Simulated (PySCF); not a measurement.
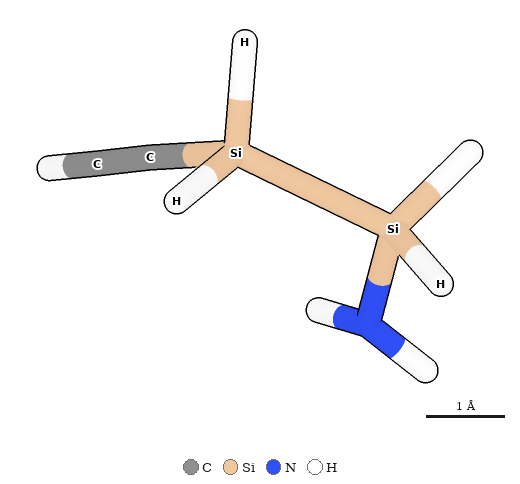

Fig. 1: The structure (stick view, seen at a tilt). Bond lengths as drawn: C–C 1.20 Å, C–H 1.05 Å, C–Si 1.85 Å, H–N 1.01 Å, H–Si 1.47 to 1.48 Å, N–Si 1.72 Å and Si–Si 2.31 Å.

# Spin–spin coupling calculation of C2H7NSi2

The run: spin–spin coupling calculation of C2H7NSi2. Method and program: HCTH407/cc-pVTZ indirect spin-spin coupling, non-relativistic, gas phase (PySCF 2.14.0).

Some settings of this run were made unusual or wrong on purpose. The geometry comes from this level: GFN2-xTB.

Input file:
```
{"job": {"kind": "j", "xc": "HCTH407", "basis": "cc-pVTZ", "grid": 0, "scf": {"max_cycle": 64}}, "charge": 0, "multiplicity": 1}
C      2.750099    -0.720326    -0.022677
C      1.885310     0.115495    -0.047143
Si     0.492712     1.339454    -0.087469
Si    -1.520454     0.277630     0.277924
N     -1.352849    -1.307485    -0.379107
H      3.520340    -1.438126    -0.006283
H      0.818532     2.334861     0.947394
H      0.619584     2.019240    -1.385203
H     -1.908247     0.296204     1.704563
H     -2.661742     0.839804    -0.453931
H     -2.139477    -1.936405    -0.361603
H     -0.502608    -1.821031    -0.212493
```

The first line tells a small driver script what to run in PySCF; the rest is the geometry in Å.

Machine: 1 CPU thread, shared host.

Run as:
```bash
OMP_NUM_THREADS=1 python <driver script> task.json out
```

The program's output:
```
final grid: 10824 points
cycle   1  E = -714.1147157482  dE =  2.802e-01  |g| = 6.922e-01  |ddm| = 7.156e+00
cycle   2  E = -713.8343797564  dE =  2.803e-01  |g| = 1.247e+00  |ddm| = 3.193e+00
cycle   3  E = -714.2208537055  dE = -3.865e-01  |g| = 1.822e-01  |ddm| = 2.224e+00
cycle   4  E = -714.2263049620  dE = -5.451e-03  |g| = 1.188e-01  |ddm| = 3.758e-01
cycle   5  E = -714.2290446476  dE = -2.740e-03  |g| = 6.286e-02  |ddm| = 2.047e-01
cycle   6  E = -714.2300630661  dE = -1.018e-03  |g| = 1.014e-02  |ddm| = 8.578e-02
cycle   7  E = -714.2300967942  dE = -3.373e-05  |g| = 2.114e-03  |ddm| = 2.449e-02
cycle   8  E = -714.2300982966  dE = -1.502e-06  |g| = 4.100e-04  |ddm| = 4.636e-03
cycle   9  E = -714.2300983417  dE = -4.509e-08  |g| = 1.094e-04  |ddm| = 1.017e-03
cycle  10  E = -714.2300983451  dE = -3.456e-09  |g| = 3.055e-05  |ddm| = 2.930e-04
cycle  11  E = -714.2300983455  dE = -3.157e-10  |g| = 4.697e-06  |ddm| = 7.022e-05
converged SCF energy = -714.2300983455

Indirect spin-spin couplings (Hz)
  i      j    bonds     total        FC       PSO       DSO        SD
  0 C    1 C    1    222.799   217.445     5.281     0.073         -
  0 C    2 Si   2    -15.063   -14.534    -0.191     0.075    -0.413
  0 C    3 Si   3     -0.793    -0.585    -0.021     0.031    -0.218
  0 C    5 H    1    202.329   202.478    -0.562     0.413         -
  0 C    6 H    3      1.073     0.993     0.389    -0.309         -
  0 C    7 H    3      1.224     1.144     0.384    -0.304         -
  0 C    9 H    4      0.563     0.666     0.177    -0.281         -
  1 C    2 Si   1    -84.722   -85.930     1.911    -0.100    -0.602
  1 C    3 Si   2      0.798     0.601     0.043    -0.003     0.158
  1 C    4 N    3      0.065     0.060     0.011    -0.014     0.008
  1 C    5 H    2     41.775    38.067     4.924    -1.216         -
  1 C    6 H    2     -4.429    -4.328    -0.024    -0.077         -
  1 C    7 H    2     -3.798    -3.698    -0.029    -0.071         -
  1 C    8 H    3     -0.822    -0.747     0.036    -0.112         -
  1 C    9 H    3      4.184     4.374     0.096    -0.285         -
  1 C   10 H    4     -0.428    -0.393     0.211    -0.246         -
  2 Si   3 Si   1     91.499    89.906    -0.624     0.041     2.176
  2 Si   4 N    2      3.108     3.142    -0.035    -0.003     0.004
  2 Si   5 H    3     -4.651    -4.664    -0.234     0.289    -0.041
  2 Si   6 H    1   -148.868  -148.902     0.399    -0.234    -0.131
  2 Si   7 H    1   -155.842  -155.897     0.436    -0.235    -0.145
  2 Si   8 H    2    -13.511   -13.704     0.142     0.134    -0.083
  2 Si   9 H    2     -4.434    -4.616     0.128     0.157    -0.104
  2 Si  10 H    3     -9.082    -9.230    -0.179     0.335    -0.007
  2 Si  11 H    3     -1.063    -1.156     0.054    -0.028     0.067
  3 Si   4 N    1      8.970    10.893    -2.269     0.030     0.315
  3 Si   5 H    4      1.649     1.559    -0.077     0.151     0.016
  3 Si   6 H    2     -7.046    -7.215     0.124     0.132    -0.087
  3 Si   7 H    2     -2.639    -2.795     0.091     0.152    -0.087
  3 Si   8 H    1   -144.070  -144.341     0.686    -0.269    -0.145
  3 Si   9 H    1   -153.664  -153.767     0.528    -0.272    -0.153
  3 Si  10 H    2      0.237    -0.388     0.290     0.386    -0.050
  3 Si  11 H    2     -0.350    -0.979     0.374     0.355    -0.099
  4 N    6 H    3     -2.867    -2.975    -0.048     0.146     0.010
  4 N    7 H    3      0.106     0.063    -0.020     0.062     0.002
  4 N    8 H    2      0.528     0.443    -0.056     0.152    -0.012
  4 N    9 H    2     -3.434    -3.511    -0.018     0.081     0.014
  4 N   10 H    1    -54.223   -50.265    -3.213    -0.288    -0.456
  4 N   11 H    1    -55.175   -51.409    -3.037    -0.303    -0.426
  5 H    6 H    4     -2.492    -2.236     0.915    -1.171         -
  5 H    7 H    4     -2.546    -2.295     0.910    -1.160         -
  5 H    8 H    5     -0.249    -0.040     0.485    -0.694         -
  5 H    9 H    5     -0.453    -0.074     0.601    -0.980         -
  6 H    7 H    2    -10.148    -9.153     0.751    -1.746         -
  6 H    8 H    3     -0.804    -0.816     0.015    -0.003         -
  6 H    9 H    3     -0.783    -0.121     0.430    -1.091         -
  6 H   10 H    4      1.421     2.081     0.966    -1.626         -
  6 H   11 H    4     -0.799    -0.157     0.470    -1.112         -
  7 H    8 H    3      6.406     7.487     0.675    -1.756         -
  7 H    9 H    3      0.156     0.249     0.080    -0.173         -
  7 H   10 H    4     -0.523    -0.086     0.930    -1.367         -
  7 H   11 H    4     -0.302     0.073     0.365    -0.740         -
  8 H    9 H    2      0.777     1.741     0.677    -1.641         -
  8 H   10 H    3     -1.100    -0.783     0.732    -1.048         -
  8 H   11 H    3     -2.023    -1.527     0.995    -1.491         -
  9 H   10 H    3      0.379     0.447     0.516    -0.584         -
  9 H   11 H    3      6.965     7.959     2.012    -3.006         -
 10 H   11 H    2     -8.159    -9.303     5.864    -4.719         -
```

Outcome:

```json
{"quantity": "outcome", "value": "converged"}
{"quantity": "total energy", "value": "−714.230098 hartree"}
{"quantity": "HOMO", "value": "−6.05 eV"}
{"quantity": "LUMO", "value": "−1.44 eV"}
{"quantity": "dipole moment", "value": "1.44 D"}
{"quantity": "wall time", "value": "28 s"}
{"quantity": "peak memory", "value": "0.75 GiB"}
```

What went wrong:

Some settings of this run were drawn to be unusual or wrong; see grid = 0. It converged; results that depend on the unusual settings are not reference values.

Hardware used: one thread of Intel Xeon Platinum 8488C. The machine was shared with other jobs.
